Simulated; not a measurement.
# SiPH₇O₂: molecular dynamics (part 1 of 4)

SiPH₇O₂, computed with RKS PBE/def2-SVP.

It belongs to a series of runs on one base structure; here: dynamics from the highest image of the converged band. Figures and captions count atoms from 1; the log counts them from 0 in places.

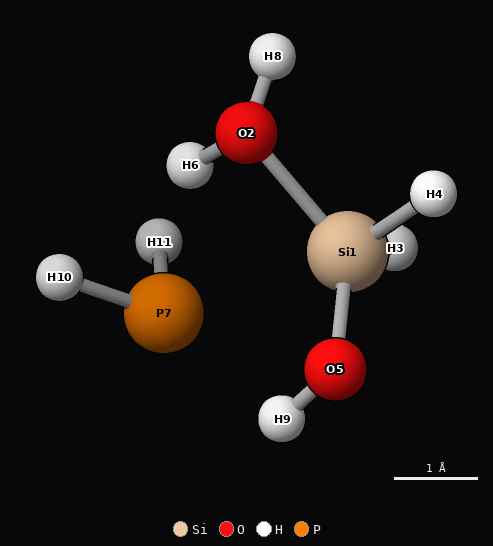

*The structure as given in the input (ball-and-stick view, seen at a tilt; atoms are numbered from 1 in the order of the input).*

Bond lengths as drawn: H–O 0.98 to 1.07 Å, H–P 1.44 Å, H–Si 1.50 to 1.51 Å and O–Si 1.67 to 1.91 Å.

The input
```yaml
crystal:
  periodic: [false, false, false]
  atoms:
    - { symbol: Si, position_ang: [-1.078377, -0.150819, -0.01734] }
    - { symbol: O, position_ang: [0.141304, -0.433564, 1.426017] }
    - { symbol: H, position_ang: [-1.014514, -1.24421, -1.048781] }
    - { symbol: H, position_ang: [-2.219507, -0.55789, 0.884042] }
    - { symbol: O, position_ang: [-1.563227, 1.408487, -0.381561] }
    - { symbol: H, position_ang: [0.973167, -0.311592, 0.765282] }
    - { symbol: P, position_ang: [1.308865, 0.482709, -1.09115] }
    - { symbol: H, position_ang: [0.091326, -1.283461, 1.922808] }
    - { symbol: H, position_ang: [-0.919081, 1.829806, -0.987609] }
    - { symbol: H, position_ang: [2.293462, 1.033902, -0.192283] }
    - { symbol: H, position_ang: [1.986685, -0.773169, -1.279524] }
basis:
  gaussian: { orbitals: def2-SVP }
hamiltonian:
  xc: pbe
md:
  timestep: 0.5
  n_steps: 200
  ensemble: nve
  temperature: 300.0
  initial_velocities: maxwell_boltzmann
  seed: 10272
```

Run on 2 threads of Arm Neoverse V1, 24 GiB of memory available, shared host.

Launch command:
```bash
dft run input.yaml --threads 2 --pin off --max-ram 3072MiB --backend cpu --events-out ev --progress --plain --runs-dir out
```

What the program printed
```
Engine: dft, aarch64-unknown-linux-gnu
Functional definition: PBE
  parameter kappa = 0.804
  parameter beta = 0.06672455060314922
  exchange = pbe_x(kappa = kappa, mu = beta*pi^2/3)
  correlation = pbe_c(beta = beta)
1095 factors; their error is unknown
mean field evaluation 1: about -21344.6786 eV, gradient 6.7e1 eV
mean field evaluation 2: about -21308.4731 eV, gradient 1.5e2 eV
mean field evaluation 4: about -21352.4116 eV, gradient 1.1e1 eV
mean field evaluation 8: about -21352.6667 eV, gradient 3.0e-1 eV
mean field evaluation 16: about -21352.6192 eV, gradient 9.5e-5 eV
mean field -21352.61920427 eV, -784.6942824317 hartree, gradient 3.3e-5 eV, S^2 0.000000; 0 other end points of the search recorded, 0 dependent functions left out
the calculation of the forces begins
reference -21352.61923813 eV, -784.6942836761 hartree; 26, 26 occupied and 73, 73 virtual orbitals, 1095 factors
md step     0: t =     0.00 fs  T =   300.0 K  F+E_penalty+E_count = -21352.61920427 eV  E_kin = 0.349002 eV  conserved = -21352.27020227 eV  (27 SCF iters)
these checks for a lower state are left out or cut short: starts, cluster_reference, orbital_swaps, neighbouring_geometries, increment
1095 factors; their error is unknown
mean field -21352.60976543 eV, -784.6939355608 hartree, gradient 1.3e-5 eV, S^2 0.000000; 0 other end points of the search recorded, 0 dependent functions left out
the calculation of the forces begins
reference -21352.60979945 eV, -784.6939368112 hartree; 26, 26 occupied and 73, 73 virtual orbitals, 1095 factors
md step     1: t =     0.50 fs  T =   292.1 K  F+E_penalty+E_count = -21352.60976543 eV  E_kin = 0.339857 eV  conserved = -21352.26990875 eV  (30 SCF iters)
[... from here on the SCF iterations and repeated set-up lines of each step are left out, up to the last step ...]
md step     2: t =     1.00 fs  T =   271.5 K  F+E_penalty+E_count = -21352.58516914 eV  E_kin = 0.315797 eV  conserved = -21352.26937242 eV  (30 SCF iters)
md step     3: t =     1.50 fs  T =   244.7 K  F+E_penalty+E_count = -21352.55352230 eV  E_kin = 0.284720 eV  conserved = -21352.26880210 eV  (30 SCF iters)
md step     4: t =     2.00 fs  T =   219.5 K  F+E_penalty+E_count = -21352.52366573 eV  E_kin = 0.255307 eV  conserved = -21352.26835861 eV  (30 SCF iters)
md step     5: t =     2.50 fs  T =   201.5 K  F+E_penalty+E_count = -21352.50256299 eV  E_kin = 0.234425 eV  conserved = -21352.26813806 eV  (30 SCF iters)
md step     6: t =     3.00 fs  T =   193.9 K  F+E_penalty+E_count = -21352.49369614 eV  E_kin = 0.225520 eV  conserved = -21352.26817649 eV  (29 SCF iters)
md step     7: t =     3.50 fs  T =   196.0 K  F+E_penalty+E_count = -21352.49645154 eV  E_kin = 0.227996 eV  conserved = -21352.26845518 eV  (30 SCF iters)
md step     8: t =     4.00 fs  T =   204.2 K  F+E_penalty+E_count = -21352.50645718 eV  E_kin = 0.237565 eV  conserved = -21352.26889263 eV  (29 SCF iters)
md step     9: t =     4.50 fs  T =   212.9 K  F+E_penalty+E_count = -21352.51695654 eV  E_kin = 0.247618 eV  conserved = -21352.26933860 eV  (30 SCF iters)
md step    10: t =     5.00 fs  T =   216.3 K  F+E_penalty+E_count = -21352.52124511 eV  E_kin = 0.251651 eV  conserved = -21352.26959433 eV  (30 SCF iters)
md step    11: t =     5.50 fs  T =   211.7 K  F+E_penalty+E_count = -21352.51574121 eV  E_kin = 0.246245 eV  conserved = -21352.26949591 eV  (30 SCF iters)
md step    12: t =     6.00 fs  T =   200.5 K  F+E_penalty+E_count = -21352.50235782 eV  E_kin = 0.233308 eV  conserved = -21352.26905015 eV  (30 SCF iters)
md step    13: t =     6.50 fs  T =   188.8 K  F+E_penalty+E_count = -21352.48818449 eV  E_kin = 0.219668 eV  conserved = -21352.26851613 eV  (30 SCF iters)
md step    14: t =     7.00 fs  T =   183.2 K  F+E_penalty+E_count = -21352.48144935 eV  E_kin = 0.213168 eV  conserved = -21352.26828104 eV  (30 SCF iters)
md step    15: t =     7.50 fs  T =   186.7 K  F+E_penalty+E_count = -21352.48575575 eV  E_kin = 0.217203 eV  conserved = -21352.26855247 eV  (30 SCF iters)
md step    16: t =     8.00 fs  T =   195.9 K  F+E_penalty+E_count = -21352.49706111 eV  E_kin = 0.227901 eV  conserved = -21352.26916025 eV  (31 SCF iters)
md step    17: t =     8.50 fs  T =   203.3 K  F+E_penalty+E_count = -21352.50616887 eV  E_kin = 0.236466 eV  conserved = -21352.26970299 eV  (31 SCF iters)
md step    18: t =     9.00 fs  T =   201.9 K  F+E_penalty+E_count = -21352.50468550 eV  E_kin = 0.234822 eV  conserved = -21352.26986366 eV  (30 SCF iters)
md step    19: t =     9.50 fs  T =   189.4 K  F+E_penalty+E_count = -21352.48987231 eV  E_kin = 0.220282 eV  conserved = -21352.26958994 eV  (30 SCF iters)
md step    20: t =    10.00 fs  T =   169.0 K  F+E_penalty+E_count = -21352.46565956 eV  E_kin = 0.196617 eV  conserved = -21352.26904296 eV  (30 SCF iters)
md step    21: t =    10.50 fs  T =   147.7 K  F+E_penalty+E_count = -21352.44032909 eV  E_kin = 0.171868 eV  conserved = -21352.26846153 eV  (30 SCF iters)
md step    22: t =    11.00 fs  T =   133.1 K  F+E_penalty+E_count = -21352.42286054 eV  E_kin = 0.154810 eV  conserved = -21352.26805059 eV  (30 SCF iters)
md step    23: t =    11.50 fs  T =   130.4 K  F+E_penalty+E_count = -21352.41968138 eV  E_kin = 0.151751 eV  conserved = -21352.26793023 eV  (30 SCF iters)
md step    24: t =    12.00 fs  T =   141.5 K  F+E_penalty+E_count = -21352.43269453 eV  E_kin = 0.164566 eV  conserved = -21352.26812853 eV  (30 SCF iters)
md step    25: t =    12.50 fs  T =   163.5 K  F+E_penalty+E_count = -21352.45877197 eV  E_kin = 0.190178 eV  conserved = -21352.26859373 eV  (30 SCF iters)
md step    26: t =    13.00 fs  T =   190.3 K  F+E_penalty+E_count = -21352.49056928 eV  E_kin = 0.221362 eV  conserved = -21352.26920775 eV  (31 SCF iters)
md step    27: t =    13.50 fs  T =   213.7 K  F+E_penalty+E_count = -21352.51845448 eV  E_kin = 0.248659 eV  conserved = -21352.26979499 eV  (30 SCF iters)
md step    28: t =    14.00 fs  T =   226.3 K  F+E_penalty+E_count = -21352.53335927 eV  E_kin = 0.263217 eV  conserved = -21352.27014251 eV  (30 SCF iters)
md step    29: t =    14.50 fs  T =   223.5 K  F+E_penalty+E_count = -21352.53013099 eV  E_kin = 0.260065 eV  conserved = -21352.27006642 eV  (30 SCF iters)
md step    30: t =    15.00 fs  T =   206.9 K  F+E_penalty+E_count = -21352.51026699 eV  E_kin = 0.240730 eV  conserved = -21352.26953706 eV  (30 SCF iters)
md step    31: t =    15.50 fs  T =   183.4 K  F+E_penalty+E_count = -21352.48215367 eV  E_kin = 0.213371 eV  conserved = -21352.26878307 eV  (30 SCF iters)
md step    32: t =    16.00 fs  T =   162.6 K  F+E_penalty+E_count = -21352.45742939 eV  E_kin = 0.189211 eV  conserved = -21352.26821815 eV  (28 SCF iters)
md step    33: t =    16.50 fs  T =   151.8 K  F+E_penalty+E_count = -21352.44475179 eV  E_kin = 0.176599 eV  conserved = -21352.26815285 eV  (29 SCF iters)
md step    34: t =    17.00 fs  T =   151.8 K  F+E_penalty+E_count = -21352.44517380 eV  E_kin = 0.176624 eV  conserved = -21352.26854962 eV  (29 SCF iters)
md step    35: t =    17.50 fs  T =   157.8 K  F+E_penalty+E_count = -21352.45265201 eV  E_kin = 0.183570 eV  conserved = -21352.26908172 eV  (30 SCF iters)
md step    36: t =    18.00 fs  T =   162.8 K  F+E_penalty+E_count = -21352.45886425 eV  E_kin = 0.189447 eV  conserved = -21352.26941694 eV  (30 SCF iters)
md step    37: t =    18.50 fs  T =   162.3 K  F+E_penalty+E_count = -21352.45827898 eV  E_kin = 0.188855 eV  conserved = -21352.26942352 eV  (30 SCF iters)
md step    38: t =    19.00 fs  T =   155.8 K  F+E_penalty+E_count = -21352.45036100 eV  E_kin = 0.181190 eV  conserved = -21352.26917051 eV  (30 SCF iters)
md step    39: t =    19.50 fs  T =   146.0 K  F+E_penalty+E_count = -21352.43870402 eV  E_kin = 0.169885 eV  conserved = -21352.26881934 eV  (28 SCF iters)
md step    40: t =    20.00 fs  T =   137.6 K  F+E_penalty+E_count = -21352.42860892 eV  E_kin = 0.160082 eV  conserved = -21352.26852675 eV  (30 SCF iters)
md step    41: t =    20.50 fs  T =   134.3 K  F+E_penalty+E_count = -21352.42461207 eV  E_kin = 0.156214 eV  conserved = -21352.26839849 eV  (30 SCF iters)
md step    42: t =    21.00 fs  T =   137.8 K  F+E_penalty+E_count = -21352.42875078 eV  E_kin = 0.160270 eV  conserved = -21352.26848101 eV  (30 SCF iters)
md step    43: t =    21.50 fs  T =   147.0 K  F+E_penalty+E_count = -21352.43977548 eV  E_kin = 0.171010 eV  conserved = -21352.26876503 eV  (30 SCF iters)
md step    44: t =    22.00 fs  T =   158.3 K  F+E_penalty+E_count = -21352.45330716 eV  E_kin = 0.184124 eV  conserved = -21352.26918271 eV  (30 SCF iters)
md step    45: t =    22.50 fs  T =   166.2 K  F+E_penalty+E_count = -21352.46297066 eV  E_kin = 0.193368 eV  conserved = -21352.26960262 eV  (30 SCF iters)
md step    46: t =    23.00 fs  T =   165.6 K  F+E_penalty+E_count = -21352.46253739 eV  E_kin = 0.192698 eV  conserved = -21352.26983957 eV  (30 SCF iters)
md step    47: t =    23.50 fs  T =   154.0 K  F+E_penalty+E_count = -21352.44882468 eV  E_kin = 0.179110 eV  conserved = -21352.26971430 eV  (30 SCF iters)
md step    48: t =    24.00 fs  T =   133.4 K  F+E_penalty+E_count = -21352.42434661 eV  E_kin = 0.155171 eV  conserved = -21352.26917594 eV  (30 SCF iters)
md step    49: t =    24.50 fs  T =   111.3 K  F+E_penalty+E_count = -21352.39785836 eV  E_kin = 0.129439 eV  conserved = -21352.26841956 eV  (30 SCF iters)
md step    50: t =    25.00 fs  T =    97.4 K  F+E_penalty+E_count = -21352.38118529 eV  E_kin = 0.113336 eV  conserved = -21352.26784958 eV  (30 SCF iters)
md step    51: t =    25.50 fs  T =    99.1 K  F+E_penalty+E_count = -21352.38310513 eV  E_kin = 0.115291 eV  conserved = -21352.26781383 eV  (29 SCF iters)
md step    52: t =    26.00 fs  T =   116.8 K  F+E_penalty+E_count = -21352.40417390 eV  E_kin = 0.135843 eV  conserved = -21352.26833096 eV  (30 SCF iters)
md step    53: t =    26.50 fs  T =   143.8 K  F+E_penalty+E_count = -21352.43642958 eV  E_kin = 0.167343 eV  conserved = -21352.26908688 eV  (30 SCF iters)
md step    54: t =    27.00 fs  T =   170.5 K  F+E_penalty+E_count = -21352.46803046 eV  E_kin = 0.198336 eV  conserved = -21352.26969440 eV  (30 SCF iters)
md step    55: t =    27.50 fs  T =   188.5 K  F+E_penalty+E_count = -21352.48916203 eV  E_kin = 0.219234 eV  conserved = -21352.26992841 eV  (30 SCF iters)
md step    56: t =    28.00 fs  T =   194.2 K  F+E_penalty+E_count = -21352.49565597 eV  E_kin = 0.225874 eV  conserved = -21352.26978168 eV  (30 SCF iters)
md step    57: t =    28.50 fs  T =   189.0 K  F+E_penalty+E_count = -21352.48931438 eV  E_kin = 0.219928 eV  conserved = -21352.26938669 eV  (30 SCF iters)
md step    58: t =    29.00 fs  T =   178.0 K  F+E_penalty+E_count = -21352.47597432 eV  E_kin = 0.207057 eV  conserved = -21352.26891730 eV  (28 SCF iters)
md step    59: t =    29.50 fs  T =   167.0 K  F+E_penalty+E_count = -21352.46280534 eV  E_kin = 0.194281 eV  conserved = -21352.26852446 eV  (30 SCF iters)
md step    60: t =    30.00 fs  T =   161.2 K  F+E_penalty+E_count = -21352.45588103 eV  E_kin = 0.187570 eV  conserved = -21352.26831087 eV  (29 SCF iters)
md step    61: t =    30.50 fs  T =   163.5 K  F+E_penalty+E_count = -21352.45849831 eV  E_kin = 0.190174 eV  conserved = -21352.26832398 eV  (30 SCF iters)
md step    62: t =    31.00 fs  T =   173.5 K  F+E_penalty+E_count = -21352.47041539 eV  E_kin = 0.201867 eV  conserved = -21352.26854829 eV  (30 SCF iters)
md step    63: t =    31.50 fs  T =   188.5 K  F+E_penalty+E_count = -21352.48814039 eV  E_kin = 0.219243 eV  conserved = -21352.26889742 eV  (30 SCF iters)
md step    64: t =    32.00 fs  T =   203.9 K  F+E_penalty+E_count = -21352.50639685 eV  E_kin = 0.237191 eV  conserved = -21352.26920598 eV  (29 SCF iters)
md step    65: t =    32.50 fs  T =   216.1 K  F+E_penalty+E_count = -21352.52071547 eV  E_kin = 0.251434 eV  conserved = -21352.26928170 eV  (30 SCF iters)
md step    66: t =    33.00 fs  T =   224.6 K  F+E_penalty+E_count = -21352.53035040 eV  E_kin = 0.261338 eV  conserved = -21352.26901254 eV  (29 SCF iters)
md step    67: t =    33.50 fs  T =   233.2 K  F+E_penalty+E_count = -21352.53981044 eV  E_kin = 0.271311 eV  conserved = -21352.26849895 eV  (30 SCF iters)
md step    68: t =    34.00 fs  T =   248.5 K  F+E_penalty+E_count = -21352.55714949 eV  E_kin = 0.289087 eV  conserved = -21352.26806265 eV  (29 SCF iters)
md step    69: t =    34.50 fs  T =   276.0 K  F+E_penalty+E_count = -21352.58910745 eV  E_kin = 0.321078 eV  conserved = -21352.26802993 eV  (29 SCF iters)
md step    70: t =    35.00 fs  T =   316.2 K  F+E_penalty+E_count = -21352.63628804 eV  E_kin = 0.367821 eV  conserved = -21352.26846737 eV  (29 SCF iters)
md step    71: t =    35.50 fs  T =   363.6 K  F+E_penalty+E_count = -21352.69218303 eV  E_kin = 0.423041 eV  conserved = -21352.26914176 eV  (29 SCF iters)
md step    72: t =    36.00 fs  T =   409.9 K  F+E_penalty+E_count = -21352.74662613 eV  E_kin = 0.476894 eV  conserved = -21352.26973257 eV  (29 SCF iters)
md step    73: t =    36.50 fs  T =   447.5 K  F+E_penalty+E_count = -21352.79069294 eV  E_kin = 0.520647 eV  conserved = -21352.27004593 eV  (29 SCF iters)
md step    74: t =    37.00 fs  T =   472.6 K  F+E_penalty+E_count = -21352.81984001 eV  E_kin = 0.549766 eV  conserved = -21352.27007391 eV  (29 SCF iters)
md step    75: t =    37.50 fs  T =   485.1 K  F+E_penalty+E_count = -21352.83423572 eV  E_kin = 0.564305 eV  conserved = -21352.26993103 eV  (28 SCF iters)
md step    76: t =    38.00 fs  T =   487.7 K  F+E_penalty+E_count = -21352.83711329 eV  E_kin = 0.567356 eV  conserved = -21352.26975740 eV  (29 SCF iters)
md step    77: t =    38.50 fs  T =   483.9 K  F+E_penalty+E_count = -21352.83259836 eV  E_kin = 0.562957 eV  conserved = -21352.26964137 eV  (29 SCF iters)
md step    78: t =    39.00 fs  T =   476.8 K  F+E_penalty+E_count = -21352.82423608 eV  E_kin = 0.554657 eV  conserved = -21352.26957903 eV  (28 SCF iters)
md step    79: t =    39.50 fs  T =   468.8 K  F+E_penalty+E_count = -21352.81485270 eV  E_kin = 0.545366 eV  conserved = -21352.26948699 eV  (29 SCF iters)
md step    80: t =    40.00 fs  T =   462.7 K  F+E_penalty+E_count = -21352.80757506 eV  E_kin = 0.538300 eV  conserved = -21352.26927515 eV  (28 SCF iters)
md step    81: t =    40.50 fs  T =   462.5 K  F+E_penalty+E_count = -21352.80694315 eV  E_kin = 0.537989 eV  conserved = -21352.26895402 eV  (30 SCF iters)
md step    82: t =    41.00 fs  T =   472.8 K  F+E_penalty+E_count = -21352.81866176 eV  E_kin = 0.549996 eV  conserved = -21352.26866533 eV  (29 SCF iters)
md step    83: t =    41.50 fs  T =   497.7 K  F+E_penalty+E_count = -21352.84756251 eV  E_kin = 0.578980 eV  conserved = -21352.26858279 eV  (30 SCF iters)
md step    84: t =    42.00 fs  T =   538.5 K  F+E_penalty+E_count = -21352.89519128 eV  E_kin = 0.626432 eV  conserved = -21352.26875937 eV  (30 SCF iters)
md step    85: t =    42.50 fs  T =   593.0 K  F+E_penalty+E_count = -21352.95899856 eV  E_kin = 0.689876 eV  conserved = -21352.26912237 eV  (30 SCF iters)
md step    86: t =    43.00 fs  T =   656.4 K  F+E_penalty+E_count = -21353.03317853 eV  E_kin = 0.763573 eV  conserved = -21352.26960600 eV  (30 SCF iters)
md step    87: t =    43.50 fs  T =   721.5 K  F+E_penalty+E_count = -21353.10952762 eV  E_kin = 0.839343 eV  conserved = -21352.27018476 eV  (29 SCF iters)
md step    88: t =    44.00 fs  T =   779.9 K  F+E_penalty+E_count = -21353.17799571 eV  E_kin = 0.907233 eV  conserved = -21352.27076265 eV  (29 SCF iters)
md step    89: t =    44.50 fs  T =   822.9 K  F+E_penalty+E_count = -21353.22839343 eV  E_kin = 0.957255 eV  conserved = -21352.27113888 eV  (29 SCF iters)
md step    90: t =    45.00 fs  T =   844.5 K  F+E_penalty+E_count = -21353.25360035 eV  E_kin = 0.982462 eV  conserved = -21352.27113827 eV  (29 SCF iters)
md step    91: t =    45.50 fs  T =   843.8 K  F+E_penalty+E_count = -21353.25239935 eV  E_kin = 0.981665 eV  conserved = -21352.27073438 eV  (27 SCF iters)
md step    92: t =    46.00 fs  T =   825.2 K  F+E_penalty+E_count = -21353.23008415 eV  E_kin = 0.960036 eV  conserved = -21352.27004794 eV  (28 SCF iters)
md step    93: t =    46.50 fs  T =   797.2 K  F+E_penalty+E_count = -21353.19672189 eV  E_kin = 0.927452 eV  conserved = -21352.26926961 eV  (29 SCF iters)
md step    94: t =    47.00 fs  T =   769.9 K  F+E_penalty+E_count = -21353.16418702 eV  E_kin = 0.895601 eV  conserved = -21352.26858556 eV  (29 SCF iters)
md step    95: t =    47.50 fs  T =   752.2 K  F+E_penalty+E_count = -21353.14316993 eV  E_kin = 0.875041 eV  conserved = -21352.26812902 eV  (30 SCF iters)
md step    96: t =    48.00 fs  T =   750.4 K  F+E_penalty+E_count = -21353.14091781 eV  E_kin = 0.872943 eV  conserved = -21352.26797497 eV  (29 SCF iters)
md step    97: t =    48.50 fs  T =   766.6 K  F+E_penalty+E_count = -21353.15995485 eV  E_kin = 0.891819 eV  conserved = -21352.26813562 eV  (29 SCF iters)
md step    98: t =    49.00 fs  T =   798.8 K  F+E_penalty+E_count = -21353.19786357 eV  E_kin = 0.929306 eV  conserved = -21352.26855717 eV  (28 SCF iters)
md step    99: t =    49.50 fs  T =   841.6 K  F+E_penalty+E_count = -21353.24819794 eV  E_kin = 0.979090 eV  conserved = -21352.26910836 eV  (29 SCF iters)
md step   100: t =    50.00 fs  T =   888.0 K  F+E_penalty+E_count = -21353.30262333 eV  E_kin = 1.033031 eV  conserved = -21352.26959240 eV  (28 SCF iters)
md step   101: t =    50.50 fs  T =   932.0 K  F+E_penalty+E_count = -21353.35401629 eV  E_kin = 1.084202 eV  conserved = -21352.26981389 eV  (28 SCF iters)
md step   102: t =    51.00 fs  T =   971.1 K  F+E_penalty+E_count = -21353.39938797 eV  E_kin = 1.129673 eV  conserved = -21352.26971457 eV  (29 SCF iters)
md step   103: t =    51.50 fs  T =  1006.7 K  F+E_penalty+E_count = -21353.44060599 eV  E_kin = 1.171124 eV  conserved = -21352.26948234 eV  (28 SCF iters)
md step   104: t =    52.00 fs  T =  1041.8 K  F+E_penalty+E_count = -21353.48148406 eV  E_kin = 1.212022 eV  conserved = -21352.26946171 eV  (28 SCF iters)
md step   105: t =    52.50 fs  T =  1076.9 K  F+E_penalty+E_count = -21353.52270489 eV  E_kin = 1.252839 eV  conserved = -21352.26986587 eV  (28 SCF iters)
```

Run time: the PBE/def2-SVP dynamics run behind this (11 atoms in its input) took 5.3 min of wall time on 2 threads of Arm Neoverse V1. The machine was shared, so the time is rough. The program was a development build.
